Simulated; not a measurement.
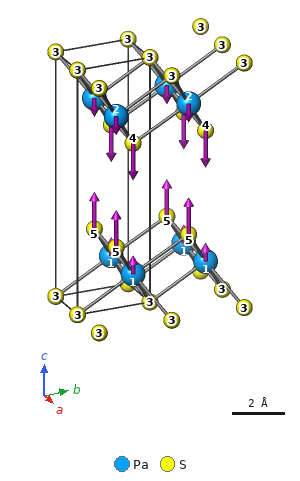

A relaxation of crystalline Pa₂S₃ (built on the La2O3 type) (coarse preliminary run). The starting structure is drawn; purple arrows show the displacements (the part carried along by the change of the cell is left out), 10 times their true length.

The picture is a ball-and-stick view of the cell of the calculation, repeated 2 × 2 × 1 with one cell outlined, seen slightly off an axis.

Case: volume 24.229 Å^3/atom.

Method: DFT PBEsol, scalar-relativistic, plane waves, PAW. Set-up: plane-wave cutoff 420 eV; k-point mesh 6 × 6 × 4; occupations gaussian; smearing width 0.05 eV; collinear spin; cell relaxed at fixed volume; force threshold 0.04 eV/Å; at most 40 steps.

### Atoms of which element are displaced furthest, and by how much?

Sulfur: up to 0.15 Å, against 0.07 Å for protactinium.

### Describe the change and its energy.

Over 3 accepted moves (4 points after the start) the energy falls by 0.111 eV per cell of the calculation. The largest force component goes from 0.65 to 0.0039 eV/Å. Pressure: 5.59 GPa at the start and −0.16 GPa at the end. At 1 point the geometry stayed and the basis and grid were re-selected for the new cell (energy shift of 0.1 meV per cell of the calculation at most each time). The largest moves relative to the cell, 0.15 Å, are those of S4 and S5. S5 goes along +c. By element the largest moves are S 0.15 Å, Pa 0.07 Å. The drawn cell changes at constant volume: a = b 3.813 → 3.879 Å (+1.7 %), c 9.622 → 9.296 Å (−3.4 %). Among the contacts that change: Pa1–S3 2.668 → 2.712 Å, Pa1–S5 2.642 → 2.686 Å. The space group stays P-3m1 (No. 164). The program noted that the starting moments weren't kept. The run took roughly 2.7 core-minutes on a shared host.
